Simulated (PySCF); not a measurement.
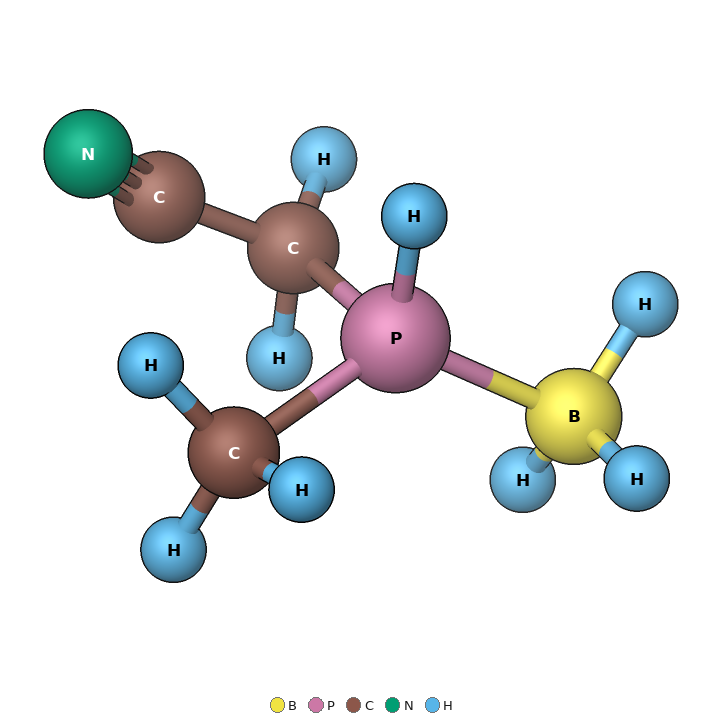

Geometry: a distorted geometry made from a computed GFN2-xTB structure, not a minimum. Properties computed with CAM-B3LYP/def2-SVPD, gas phase (PySCF 2.14.0). Excitations: vertical, linear response.

Estimate the brightest of the 5 lowest singlets.

6.62 eV.

Estimate the LUMO energy (Kohn–Sham orbital).

−0.67 eV.

Estimate the HOMO energy (Kohn–Sham orbital).

−9.54 eV.

Estimate the dipole moment.

1.52 D.

Time and hardware: the TDDFT CAM-B3LYP/def2-SVPD run behind this (15 atoms in its input) took 28 s of wall time on one thread of AMD EPYC 7R43, with a peak memory of 0.92 GiB. The host was shared, so the time is rough.
